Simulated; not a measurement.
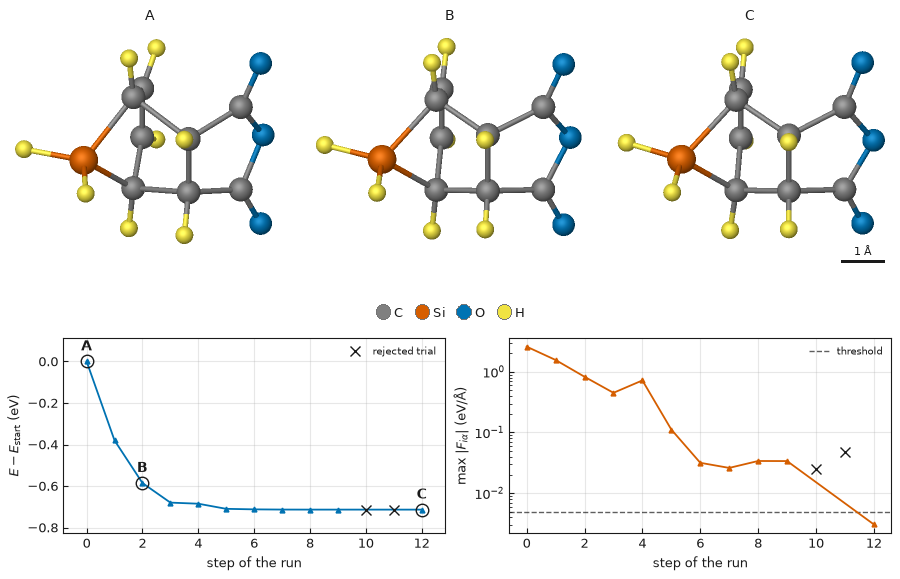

Frames of a relaxation of C8H8O3Si (started from a transition state, displaced along its imaginary mode), marked on the history of the run. A ball-and-stick model, seen at a tilt.

All numbers below come from RKS PBE0-D4/def2-TZVP. Settings: force threshold 0.005 eV/Å; at most 200 steps.

Question: Describe the path.

Answer: After 10 accepted moves (12 points after the start) the energy has fallen by 0.714 eV. Largest force component: 2.6 eV/Å at the start, 0.0031 eV/Å at the end. The line search rejected the trial steps at points 10, 11 of the run, counted from 0. An O atom moves most after the best rigid fit: 0.34 Å. By element the largest moves are O 0.34 Å, H 0.32 Å, C 0.13 Å, Si 0.07 Å. Some distances before and after: C–C 1.733 → 1.555 Å, C–C 1.471 → 1.534 Å, C–H 1.134 → 1.092 Å, C–C 1.467 → 1.506 Å. Bond angles that change, for instance: C–C–C 103.1° → 112.0°, Si–C–C 90.8° → 99.2°, C–C–H 121.0° → 113.6°. The run took about 50 s of wall time on a shared GPU. From step 0 to 2: H atoms move most (0.23 Å), energy −0.586 eV. From step 2 to 12: an O atom moves most (0.14 Å), energy −0.128 eV.

```
step  E − E(0), eV  largest force component, eV/Å      note
   0        0.0000                         2.5911          
   1       -0.3804                         1.5626          
   2       -0.5856                         0.8274          
   3       -0.6798                         0.4501          
   4       -0.6851                         0.7203          
   5       -0.7098                         0.1117          
   6       -0.7124                         0.0317          
   7       -0.7133                         0.0261          
   8       -0.7135                         0.0340          
   9       -0.7135                         0.0338          
  10       -0.7135                         0.0253  rejected
  11       -0.7134                         0.0487  rejected
  12       -0.7136                         0.0031
```

Hardware used: one NVIDIA H100 GPU, with 4 threads of AMD EPYC 7R13. The host and GPU were shared with other jobs. The program was a development build.
